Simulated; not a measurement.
# The band structure of 2H-MoS₂ 4 layers, 2H (AA')

2H-MoS₂ 4 layers, 2H (AA'); a = 3.151 Å in the plane. The plot shows bands calculated with the PBE functional (a plane-wave cutoff of 420 eV and 18 × 18 × 1 k-points). Zero is the top of the valence band.

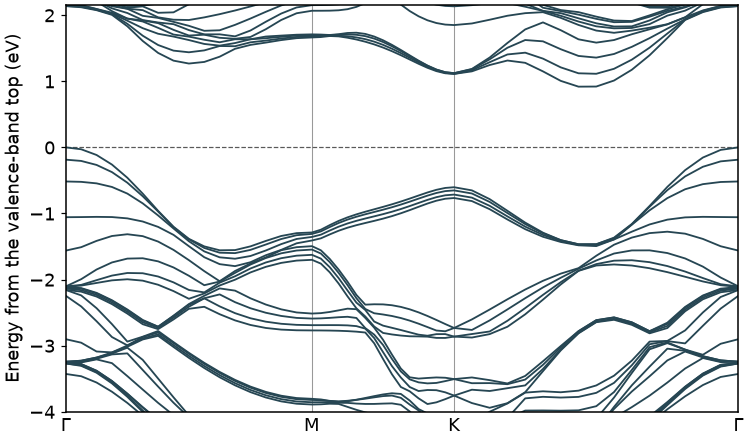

Along this path the valence-band top lies at Γ and the conduction-band bottom between K and Γ (about 44 % of the way from K). That makes an indirect gap of 0.92 eV. Vertical transitions start at 1.71 eV, at K. Gaps from PBE tend to fall short of measured ones, often by a third or more. Spin–orbit coupling isn't included.

| point | highest filled (eV) | lowest empty (eV) | difference (eV) |
| --- | --- | --- | --- |
| Γ | 0.00 | 2.14 | 2.14 |
| M | −1.29 | 1.66 | 2.95 |
| K | −0.60 | 1.11 | 1.71 |

The run (SCF, bands and DOS, PBE-D3(BJ), MoS2, 12 atoms, k-mesh 18×18×1, cutoff 420 eV) took 79 s on 4 threads of Intel Xeon at 2.50GHz (Skylake/Cascade Lake), shared host.
